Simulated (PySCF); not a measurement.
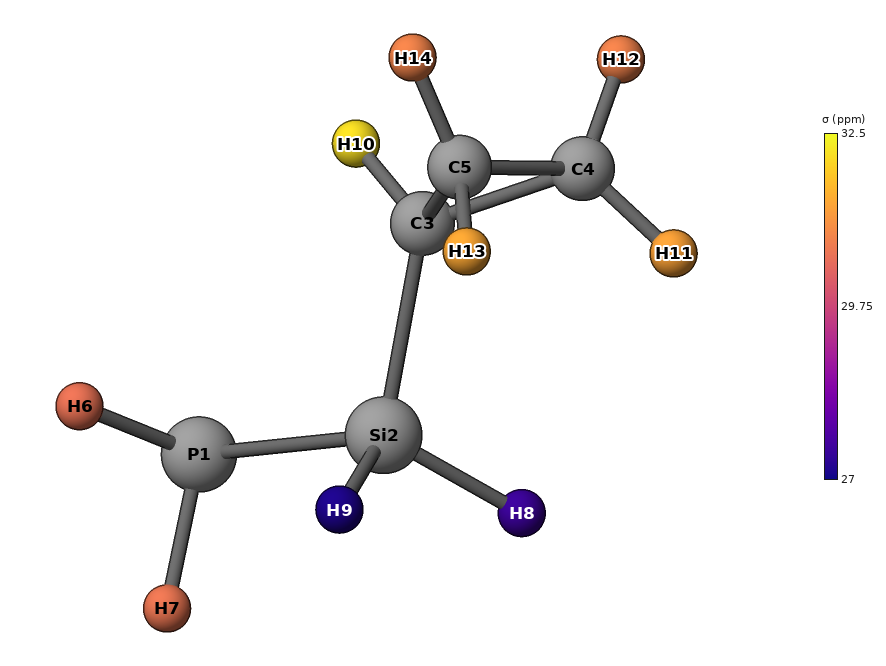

Atoms are coloured by their isotropic NMR shieldings (H only, the others grey). Geometry: an image of a reaction path computed with GFN2-xTB, not a minimum. Properties computed with GIAO PBE0/pcSseg-1 NMR shielding, non-relativistic, gas phase (PySCF 2.14.0).

List the isotropic NMR shieldings of the H atoms.

```
atom  σ (ppm)
  H6    30.58
  H7    30.64
  H8    27.50
  H9    27.16
 H10    32.17
 H11    31.33
 H12    30.83
 H13    31.42
 H14    30.85
```

Run time: the PBE0/pcSseg-1 NMR shielding run behind this (14 atoms in its input) needed 32 s (wall time) on one thread of Intel Xeon at 2.5 GHz, with a peak memory of 0.73 GiB. The host was shared with other jobs, which can slow a run.
